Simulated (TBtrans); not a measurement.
# What passes: N₂ in line between two B chains

The transmission of N₂ in line between two B chains, at zero bias (PBEsol in SIESTA and TBtrans, DZP basis). The grey steps count the channels that the perfect lead has open at each energy, the most that could pass. Both spins are treated alike.

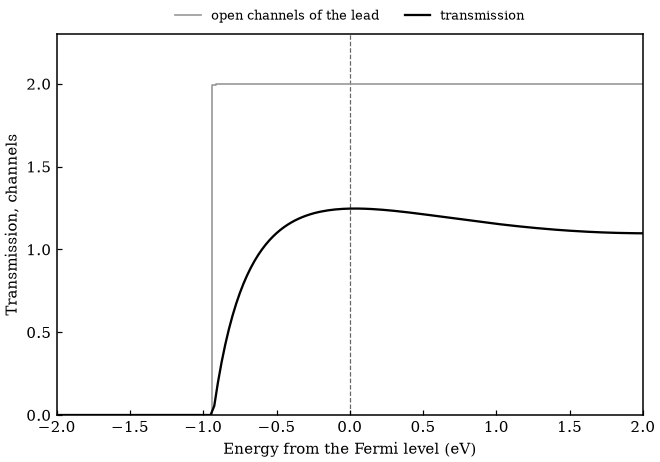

At the Fermi level the lead offers two channels for each spin, of which 1.25 get through. That makes a conductance of 1.25 G₀ (G₀ = 2e²/h). The leads are straight, evenly spaced chains, which a free chain of such atoms needn't be.

Values given without a source come from calculations.

Run time: 3 s on 2 MPI ranks of Arm Neoverse V1, shared host (TBtrans, transmission, PBEsol, B7N, 16 atoms, k-mesh 1×1×2, basis DZP, transverse mesh 1×1). The earlier runs whose files it reads are not counted.
